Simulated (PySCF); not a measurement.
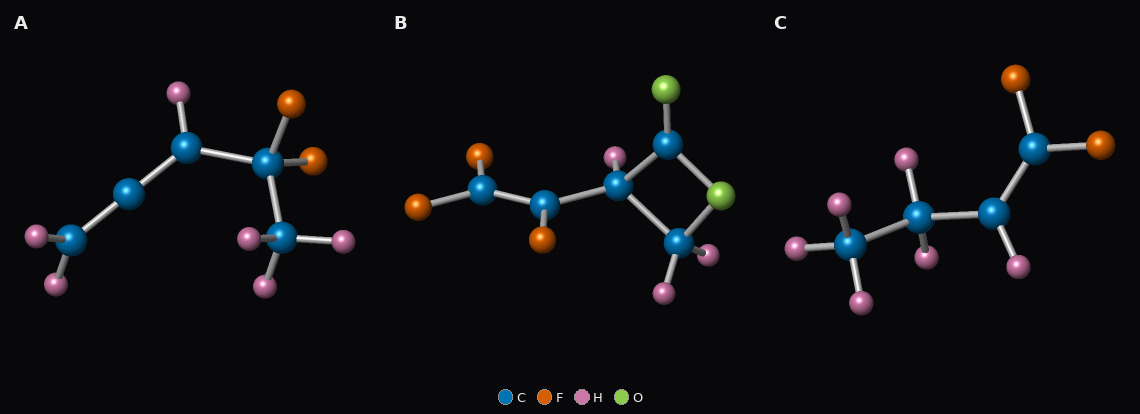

Source: calculation with PySCF.

Which panel belongs to which SMILES?
(1) C=C=CC(C)(F)F
(2) O=C1OC[C@H]1C(F)=C(F)F
(3) CCC=C(F)F

A is (1), B is (2), C is (3).

Timing: 3 timed runs behind this (inputs of 12 to 13 atoms) took 42 s to 5.5 min of wall time each, on one thread of Arm Neoverse V1 or Intel Xeon at 2.5 GHz. The hosts were shared with other jobs, which can slow a run.
